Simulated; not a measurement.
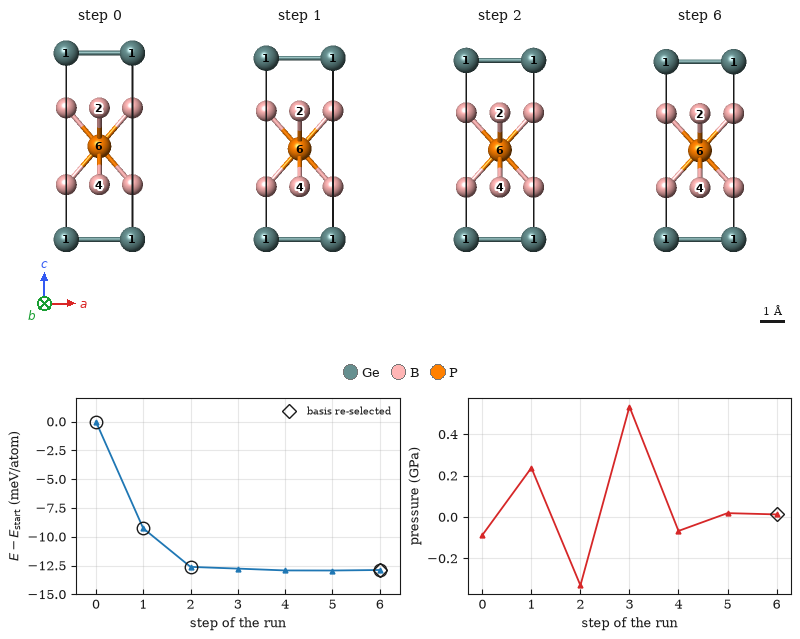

Frames of a relaxation of solid GeB$_{4}$P (a generated structure, set up in P4/mmm), marked on the history of the run. Style: ball-and-stick. Shown: the cell of the calculation, along the b axis.

Level of theory: DFT PBE, scalar-relativistic, plane waves, PAW. Set-up: plane-wave cutoff 420 eV; k-point mesh 14 × 14 × 6; occupations gaussian; smearing width 0.1 eV; no spin polarisation; cell and atoms relaxed; force threshold 0.01 eV/Å; at most 80 steps.

### Describe the path.

The largest moves relative to the cell, 0.019 Å, are those of B atoms. P and Ge stay in place. The volume changes by −1.0 %, with a = b 2.766 → 2.818 Å (+1.9 %), c 7.792 → 7.432 Å (−4.6 %). Some distances before and after: Ge–Ge 2.766 → 2.818 Å, B–P 2.118 → 2.094 Å. Among the angles between lasting bonds that change: P–B–P 81.5° → 84.6°. The space group stays P4/mmm (No. 123). The energy falls by 12.9 meV per atom in 5 accepted moves (6 points after the start). Largest force component: 0.085 eV/Å at the start, 0.00034 eV/Å at the end. The pressure goes from −0.09 to 0.01 GPa. The SCF was repeated once at an unchanged geometry on a basis and grid sized afresh for the cell, which shifted the energy by less than 0.05 meV per atom at most. The run took 100 s on 1 thread of Arm Neoverse V1, with other jobs on the host, peak memory 0.45 GiB. Energy changes below include the shifts from bases selected anew. From step 0 to 1: B atoms move most (0.02 Å), volume −1.1 %, energy −9.3 meV per atom. From step 1 to 2: volume +0.5 %, energy −3.3 meV per atom. From step 2 to 6: volume −0.3 %, energy −0.3 meV per atom.
